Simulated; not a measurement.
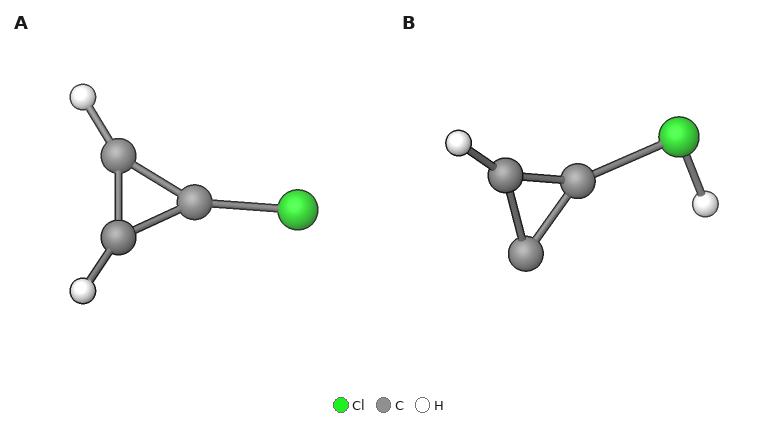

2 stationary structures of one formula. State: charge +1, singlet. Geometries: PBE-D4/def2-SVP. Electronic energies: PBE-D4/def2-SVP, without zero-point energy. No frequency run is at hand to confirm each as a minimum.

> Which structure is the most stable?

A is lowest (C2v); B lies 393.3 kJ/mol above it (Cs).

Cost: of two timed runs behind this (inputs of 6 atoms), the shorter needed 5.5 s of wall time and the longer 11 s, on 2 threads of Arm Neoverse V2. The hosts were shared with other jobs. The program was a development build.
